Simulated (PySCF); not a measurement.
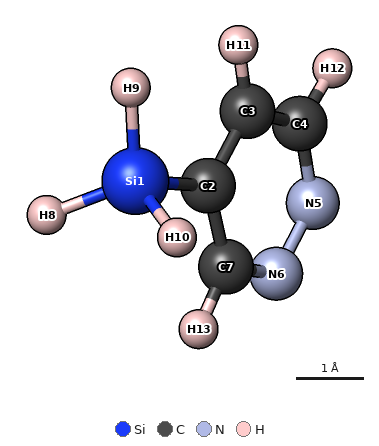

The input geometry (ball-and-stick view, seen at a tilt; atoms are numbered from 1 in the order of the input). Bond lengths as drawn: C–C 1.39 to 1.40 Å, C–H 1.08 Å, C–N 1.32 Å, C–Si 1.89 Å, H–Si 1.46 Å and N–N 1.30 Å.

# C4H6N2Si: NMR shielding calculation

System: C4H6N2Si, SMILES [SiH3]c1ccnnc1.
Method: GIAO mPW1PW91/pcSseg-1 NMR shielding, non-relativistic, IEF-PCM dichloromethane (PySCF 2.14.0).

The geometry comes from this level: GFN2-xTB. Figures and captions count atoms from 1; the log counts them from 0 in places.

What the program printed
```
coarse grid: 11816 points
cycle   1  E = -554.8323077389  dE =  1.101e+00  |g| = 2.654e-01  |ddm| = 3.553e+00
cycle   2  E = -554.8421937062  dE = -9.886e-03  |g| = 1.676e-01  |ddm| = 5.841e-01
cycle   3  E = -554.8476774313  dE = -5.484e-03  |g| = 7.231e-02  |ddm| = 2.050e-01
cycle   4  E = -554.8489183695  dE = -1.241e-03  |g| = 2.010e-02  |ddm| = 7.910e-02
cycle   5  E = -554.8490018615  dE = -8.349e-05  |g| = 9.584e-03  |ddm| = 2.861e-02
cycle   6  E = -554.8490216359  dE = -1.977e-05  |g| = 2.278e-03  |ddm| = 9.006e-03
cycle   7  E = -554.8490228222  dE = -1.186e-06  |g| = 3.080e-04  |ddm| = 1.916e-03
final grid: 110976 points
cycle   8  E = -554.8873131558  dE = -2.312e-05  |g| = 3.927e-03  |ddm| = 3.138e-02
cycle   9  E = -554.8873132392  dE = -8.334e-08  |g| = 4.053e-03  |ddm| = 9.528e-03
cycle  10  E = -554.8873171206  dE = -3.881e-06  |g| = 6.637e-04  |ddm| = 4.538e-03
cycle  11  E = -554.8873172131  dE = -9.246e-08  |g| = 2.367e-04  |ddm| = 6.994e-04
cycle  12  E = -554.8873172256  dE = -1.251e-08  |g| = 5.684e-05  |ddm| = 2.282e-04
cycle  13  E = -554.8873172263  dE = -6.926e-10  |g| = 1.808e-05  |ddm| = 6.030e-05
```

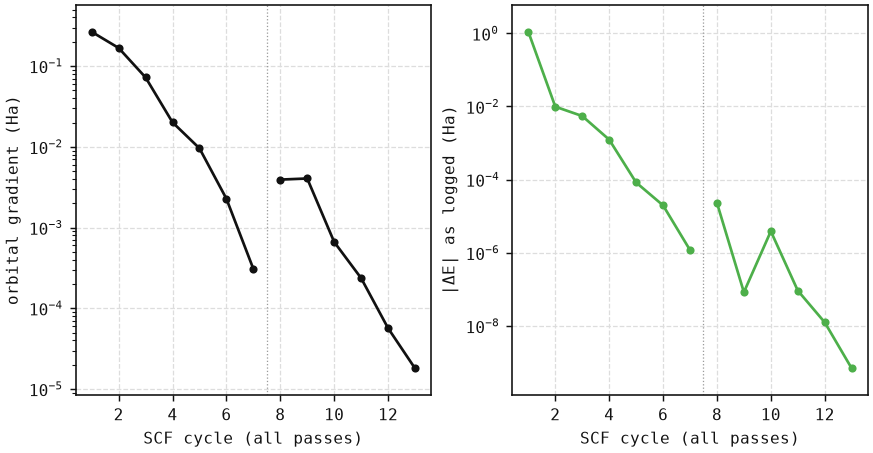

Convergence of the self-consistent field: orbital gradient and size of the energy change against the SCF cycle. The dotted line marks the change from a coarse to the final integration grid. The first 7 cycles use a coarse grid, the final grid takes over at cycle 8, and the field converges after 13 cycles in all.

```
converged SCF energy = -554.8873172263

GIAO shielding tensors (ppm)
atom      isotropic    diamagn.    paramagn.     s11        s22        s33       span
  0 Si     416.192     881.033    -464.841    376.393    419.704    452.481     76.088
  1 C       47.808     260.748    -212.940    -63.834      9.306    197.953    261.787
  2 C       44.788     253.435    -208.648    -81.521     37.949    177.936    259.457
  3 C       28.789     250.511    -221.722   -101.880     35.978    152.269    254.148
  4 N     -174.882     324.011    -498.893   -578.278   -202.718    256.349    834.626
  5 N     -168.232     323.790    -492.022   -555.228   -203.629    254.162    809.390
  6 C       23.997     250.068    -226.071   -108.873     32.083    148.782    257.654
  7 H       27.142      28.897      -1.755     23.821     25.633     31.973      8.152
  8 H       27.376      29.279      -1.903     23.705     26.410     32.014      8.309
  9 H       27.145      28.904      -1.759     23.800     25.660     31.975      8.176
 10 H       23.614      32.398      -8.784     20.245     21.554     29.043      8.798
 11 H       22.159      28.691      -6.532     19.563     19.683     27.232      7.669
 12 H       22.036      30.754      -8.719     18.644     18.729     28.733     10.089
```

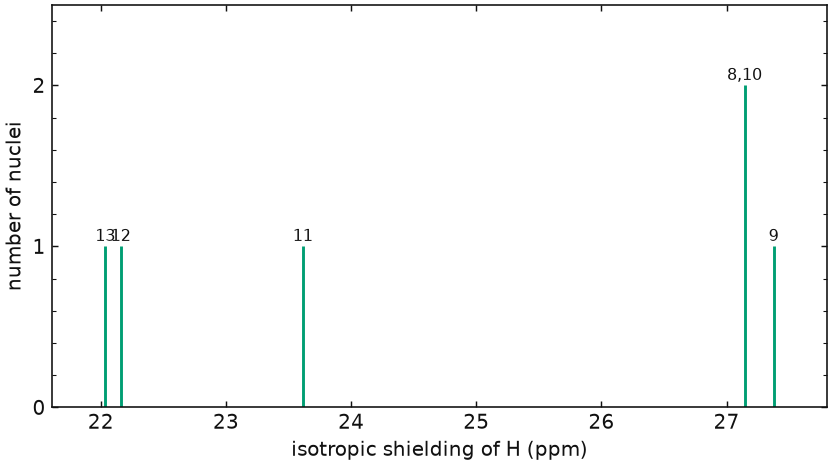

Isotropic shieldings of the hydrogen nuclei in this fixed geometry, labelled by atom number; shielding grows to the right, so chemical shift grows to the left. The least shielded is H13 (22.0 ppm), the most shielded H9 (27.4 ppm).

This output came from the following input.

Input file
```
{"job": {"xc": "mPW1PW91", "basis": "pcSseg-1", "solvent": "dichloromethane", "kind": "nmr", "pop": false}, "charge": 0, "multiplicity": 1}
Si     2.108595    -0.155177     0.122394
C      0.235132     0.079780     0.024504
C     -0.661364    -0.959838    -0.168100
C     -2.019194    -0.653052    -0.220687
N     -2.478247     0.576452    -0.095568
N     -1.650918     1.563614     0.084865
C     -0.354528     1.345562     0.144157
H      2.713316     0.617855    -0.962199
H      2.389833    -1.582812    -0.026311
H      2.554856     0.336741     1.425636
H     -0.322720    -1.980628    -0.274359
H     -2.770598    -1.416760    -0.368284
H      0.251447     2.228749     0.296222
```

The first line tells a small driver script what to run in PySCF; the rest is the geometry in Å.

Run as:
```bash
OMP_NUM_THREADS=1 python <driver script> task.json out
```

Summary

| quantity | value |
| --- | --- |
| outcome | converged |
| total energy | −554.887317 hartree |
| HOMO | −6.96 eV |
| LUMO | −1.65 eV |
| dipole moment | 5.42 D |
| isotropic shielding, Si | 416.2 ppm |
| isotropic shielding, C | 24.0 to 47.8 ppm |
| isotropic shielding, N | −174.9 to −168.2 ppm |
| isotropic shielding, H | 22.0 to 27.4 ppm |
| hardware | 1 CPU thread, shared host |
| wall time | 14 s |
| peak memory | 0.78 GiB |

Hardware: one thread of Intel Xeon Platinum 8488C. The machine was shared with other jobs.
